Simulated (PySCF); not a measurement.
**NMR shielding calculation of C₃H₉ClOSi**

System: C₃H₉ClOSi (chloro-methoxy-dimethylsilane), SMILES CO[Si](C)(C)Cl.
Method: GIAO PBE0/pcSseg-1 NMR shielding, non-relativistic, gas phase (PySCF 2.14.0).

The geometry comes from this level: GFN2-xTB. Figures and captions count atoms from 1; the log counts them from 0 in places.

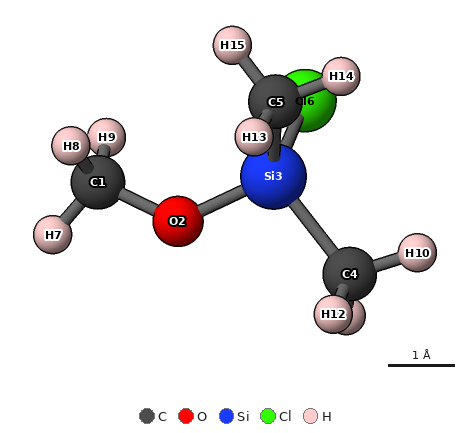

Figure 1. The structure (ball-and-stick view, seen at a tilt; atoms are numbered from 1 in the order of the input). Bond lengths as drawn: Cl–Si 2.04 Å, C–H 1.08 to 1.09 Å, C–O 1.40 Å, C–Si 1.89 to 1.90 Å and O–Si 1.63 Å.

Summary

| quantity | value |
| --- | --- |
| outcome | converged |
| total energy | −944.212010 hartree |
| HOMO | −8.13 eV |
| LUMO | 1.23 eV |
| dipole moment | 1.70 D |
| isotropic shielding, C | 135.0 to 183.8 ppm |
| isotropic shielding, O | 292.8 ppm |
| isotropic shielding, Si | 335.2 ppm |
| isotropic shielding, Cl | 914.0 ppm |
| isotropic shielding, H | 27.8 to 31.7 ppm |
| hardware | 1 CPU thread, shared host |
| wall time | 40 s |
| peak memory | 0.74 GiB |

Input
```
{"job": {"kind": "nmr", "xc": "PBE0", "basis": "pcSseg-1"}, "charge": 0, "multiplicity": 1}
C      2.294420    -0.014978    -0.482287
O      1.008951    -0.573480    -0.452997
Si    -0.295898    -0.129805     0.410901
C     -1.519997    -1.537913     0.099544
C     -0.969788     1.585062    -0.072436
Cl     0.227813    -0.035269     2.382629
H      2.941837    -0.703130    -1.025594
H      2.281469     0.950299    -0.993036
H      2.679340     0.124397     0.530131
H     -2.424893    -1.394610     0.680587
H     -1.098083    -2.499901     0.372746
H     -1.801274    -1.586138    -0.946616
H     -1.193900     1.627523    -1.134432
H     -1.882574     1.823698     0.464474
H     -0.251838     2.372233     0.144473
```

The first line tells a small driver script what to run in PySCF; the rest is the geometry in Å.

Launch command:
```bash
OMP_NUM_THREADS=1 python <driver script> task.json out
```

What the program printed
```
coarse grid: 13176 points
cycle   1  E = -944.0583979294  dE =  4.730e-01  |g| = 7.398e-01  |ddm| = 3.323e+00
cycle   2  E = -943.9601800587  dE =  9.822e-02  |g| = 1.047e+00  |ddm| = 1.440e+00
cycle   3  E = -944.1643704797  dE = -2.042e-01  |g| = 1.405e-01  |ddm| = 9.570e-01
cycle   4  E = -944.1683259652  dE = -3.955e-03  |g| = 2.732e-02  |ddm| = 1.293e-01
cycle   5  E = -944.1684809549  dE = -1.550e-04  |g| = 6.181e-03  |ddm| = 2.382e-02
cycle   6  E = -944.1684897424  dE = -8.787e-06  |g| = 1.934e-03  |ddm| = 8.573e-03
final grid: 116856 points
cycle   7  E = -944.2119824849  dE = -2.355e-05  |g| = 1.164e-02  |ddm| = 2.051e-02
cycle   8  E = -944.2119607003  dE =  2.178e-05  |g| = 1.588e-02  |ddm| = 1.771e-02
cycle   9  E = -944.2120098875  dE = -4.919e-05  |g| = 1.729e-03  |ddm| = 1.098e-02
cycle  10  E = -944.2120104760  dE = -5.885e-07  |g| = 2.060e-04  |ddm| = 1.484e-03
cycle  11  E = -944.2120104832  dE = -7.197e-09  |g| = 4.739e-05  |ddm| = 2.112e-04
cycle  12  E = -944.2120104837  dE = -4.484e-10  |g| = 1.613e-05  |ddm| = 6.345e-05
```

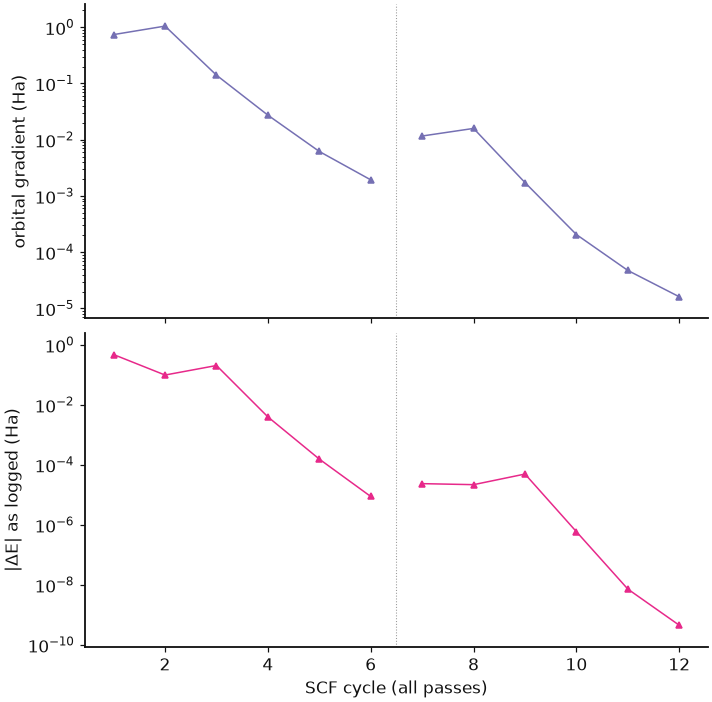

Figure 2. Convergence of the self-consistent field: orbital gradient and size of the energy change against the SCF cycle. The dotted line marks the change from a coarse to the final integration grid. The first 6 cycles use a coarse grid, the final grid takes over at cycle 7, and the field converges after 12 cycles in all.

```
converged SCF energy = -944.2120104837

GIAO shielding tensors (ppm)
atom      isotropic    diamagn.    paramagn.     s11        s22        s33       span
  0 C      134.971     242.764    -107.793    108.033    111.867    185.014     76.981
  1 O      292.761     399.401    -106.640    222.882    313.437    341.965    119.084
  2 Si     335.181     880.186    -545.005    307.983    339.892    357.668     49.685
  3 C      182.644     255.522     -72.878    174.223    178.130    195.578     21.355
  4 C      183.756     256.817     -73.060    171.516    182.527    197.225     25.709
  5 Cl     914.019    1150.071    -236.052    826.976    903.599   1011.483    184.507
  6 H       27.791      27.913      -0.122     23.161     25.368     34.844     11.683
  7 H       28.049      29.495      -1.445     23.342     26.047     34.758     11.416
  8 H       27.777      28.990      -1.213     22.804     26.757     33.772     10.967
  9 H       31.743      30.300       1.443     27.580     29.320     38.329     10.749
 10 H       31.233      30.764       0.469     27.014     28.855     37.830     10.815
 11 H       31.413      31.796      -0.383     27.143     28.788     38.307     11.164
 12 H       31.604      32.260      -0.656     27.342     28.547     38.923     11.582
 13 H       31.478      30.763       0.714     27.526     29.128     37.779     10.253
 14 H       31.204      31.785      -0.581     27.048     29.309     37.255     10.207
```

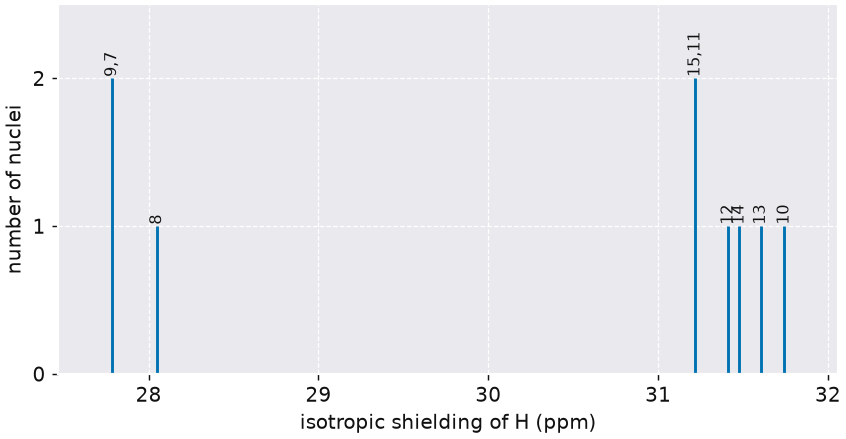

Figure 3. Isotropic shieldings of the hydrogen nuclei in this fixed geometry, labelled by atom number; shielding grows to the right, so chemical shift grows to the left. The least shielded is H9 (27.8 ppm), the most shielded H10 (31.7 ppm).

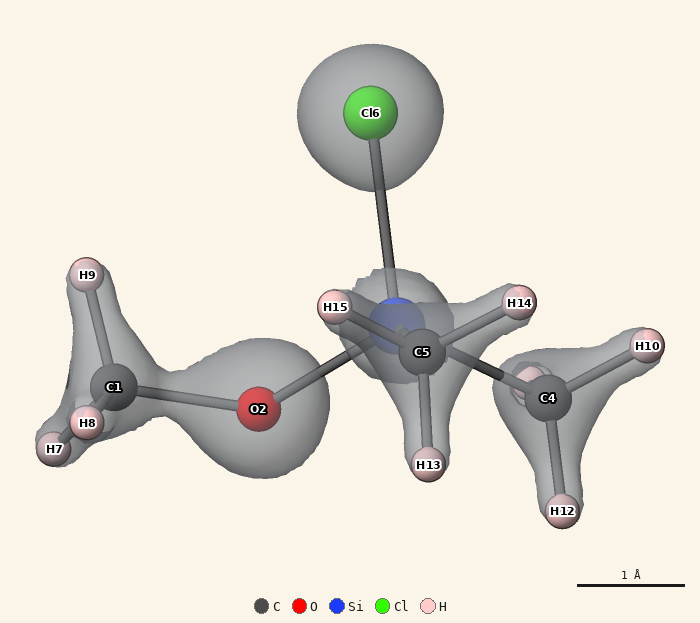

Figure 4. Isosurface of the total electron density at 1.5 e/Å³ (grey), seen from the side. At this value the surface falls into five separate pieces. It is pinched off along the Si–O (1.63 Å), C–Si (1.89 Å) and Si–Cl (2.04 Å) contacts. On the grid the lowest density along these lines, outside the cores, is 1.7 e/Å³ (C–O, 1.40 Å), 0.99 e/Å³ (Si–O, 1.63 Å), 0.82 e/Å³ (C–Si, 1.89 Å) and 0.65 e/Å³ (Si–Cl, 2.04 Å).

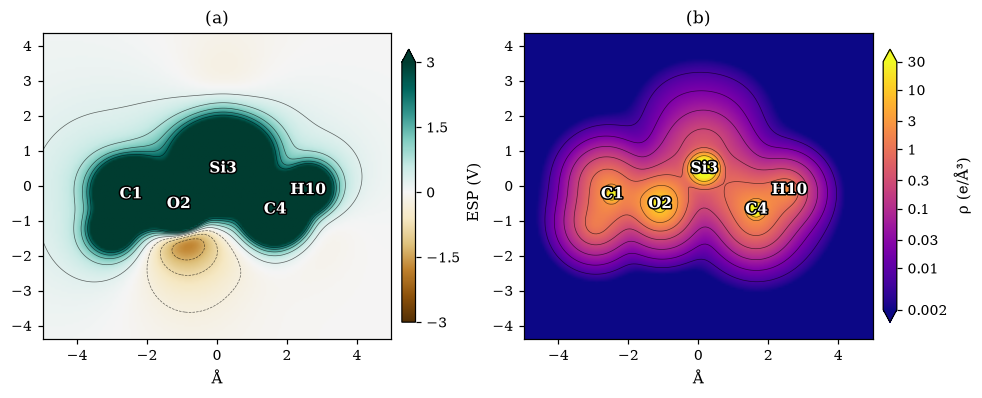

Figure 5. (a) molecular electrostatic potential; (b) total electron density on the plane of atoms O2, Si3 and C4. Si–O (1.63 Å): ρ is about 1.2 e/Å³ halfway. C–Si (1.89 Å): ρ is about 0.95 e/Å³ halfway. C–H (1.08 Å): ρ at the midpoint is about 1.9 e/Å³.

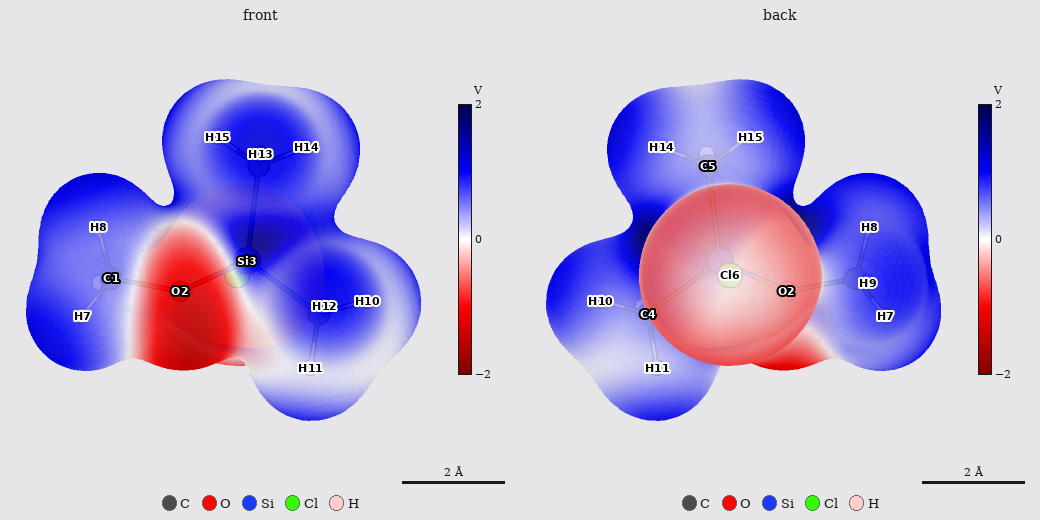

Figure 6. The molecular electrostatic potential painted on the density surface at 0.004 e/bohr³, seen face on and from behind; red is negative and blue positive. A positive charge is drawn to the negative regions and a negative charge to the positive ones. Its dipole moment is 1.70 D.

Hardware: one thread of Arm Neoverse N1. The machine was shared with other jobs.
